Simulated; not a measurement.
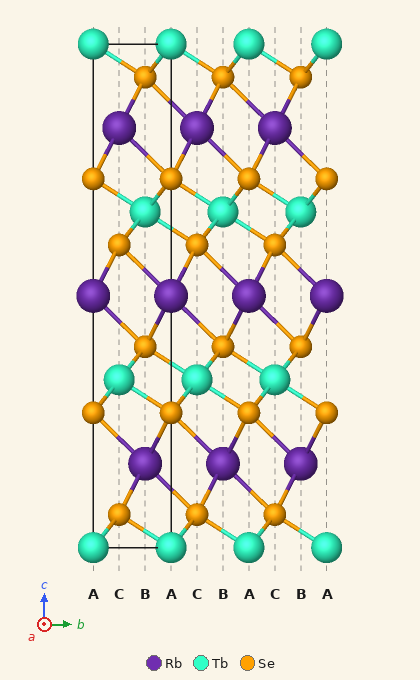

The picture looks along a close-packed row of the hexagonal mesh; c points upwards. The dashed lines mark the three columns A (0, 0), B (1/3, 2/3) and C (2/3, 1/3). The sequence starts with the first layer at or above the cell's origin.

The compound is RbTbSe₂ (space group R-3m, No. 166), taken as the geometry relaxed with DFT PBEsol, scalar-relativistic, plane waves, PAW.

Give the sequence of layers in one repeat, with element and column.

Answer. Tb(A) – Se(C) – Rb(B) – Se(A) – Tb(C) – Se(B) – Rb(A) – Se(C) – Tb(B) – Se(A) – Rb(C) – Se(B) (twelve layers in 23.51 Å).

How are the Se layers alone stacked?

Answer. Se layers alone: CABCAB, the cubic type.

Which positions between or in the Se layers do the other atoms fill?

Answer. Rb: three octahedral sites; Tb: three octahedral sites in each hexagonal cell.

What short polytype symbol fits?

Answer. Polytype symbol O3, Delmas's symbol (site of Rb and number of slabs in the repeat).

Timing: the PBEsol cell relaxation behind this (4 atoms in its input) took 1.8 min of wall time on 4 threads (processor not recorded). The program was a development build.
